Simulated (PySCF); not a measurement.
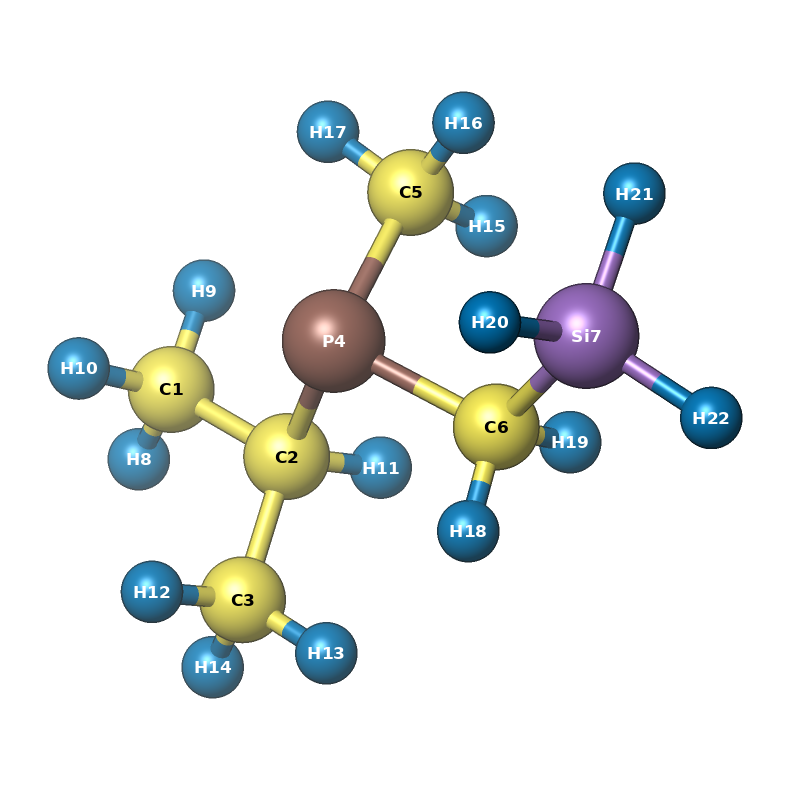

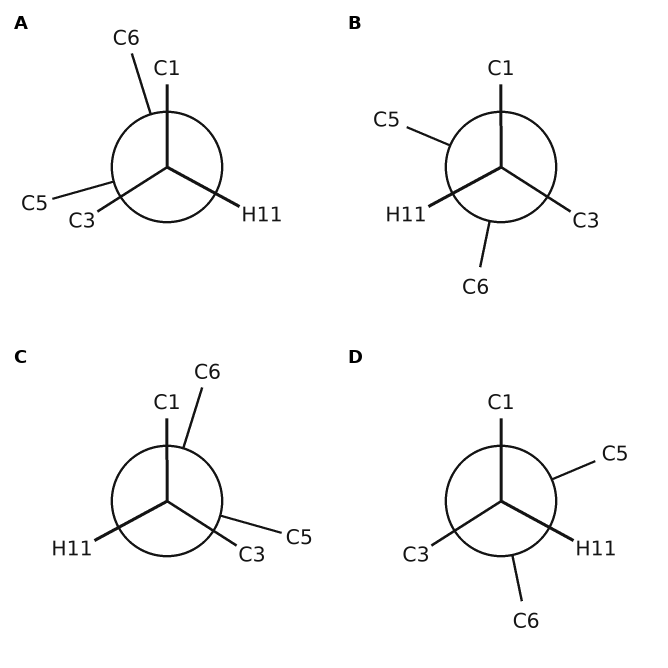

Atoms fade into the background with distance from the viewer. Bonds that would overlap in a projection are set slightly apart. The computed structure is the end point of a PBE0-D3(BJ)/def2-SVP optimisation. No frequency run is at hand to confirm it as a minimum.

**Which Newman projection shows the view along C2–P4, with C2 in front?**

B. The torsion angle C1–C2–P4–C5 is −67°, synclinal (gauche).

Time and hardware: the PBE0-D3(BJ)/def2-SVP geometry optimisation behind this (22 atoms in its input) took 2.5 min (wall time) on one thread of Intel Xeon Platinum 8488C, with a peak memory of 0.74 GiB. The host was shared with other jobs.
